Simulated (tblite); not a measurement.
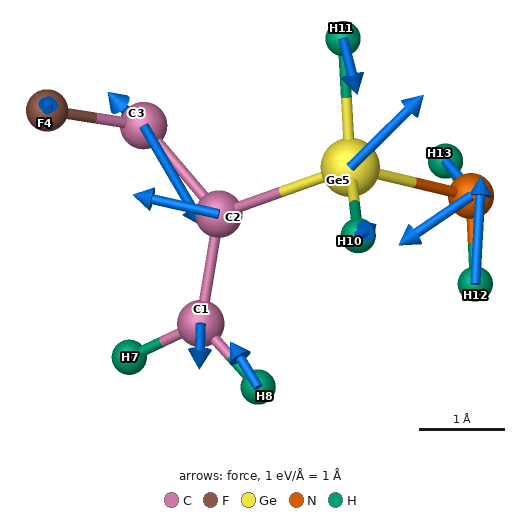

Starting geometry of C3H7FGeN (multiplicity 2) with the computed forces as blue arrows. The picture is a ball-and-stick view, seen at a tilt.

The calculation used GFN2-xTB geometry optimisation, gas phase (tblite). 

Is this structure relaxed? If not, where do the atoms go?

Answer. It isn't relaxed: the largest force vector, on a C atom, is 1.40 eV/Å. The final displacements have little in common with the starting forces (cosine between the two patterns 0.20). The largest move after the best rigid fit is that of the F atom, 2.27 Å. By element the largest moves are F 2.27 Å, H 0.97 Å, C 0.58 Å, N 0.48 Å, Ge 0.21 Å. Near-neighbour distances that change, for instance: C–C 1.480 → 1.369 Å, Ge–N 1.891 → 1.809 Å, Ge–H 1.558 → 1.497 Å, C–Ge 1.934 → 1.991 Å. Bond angles that change, for instance: C–C–H 115.2° → 128.8°, C–Ge–N 103.9° → 115.2°, Ge–N–H 104.5° → 115.8°. Among other motions, groups turn about C–Ge by about 40°. Over 124 geometry steps the energy falls by 1.232 eV.

Run time: the GFN2-xTB geometry optimisation behind this (13 atoms in its input) needed 0.98 s (wall time) on one thread of Arm Neoverse N1, with a peak memory of 0.18 GiB. The host was shared with other jobs, which can slow a run.
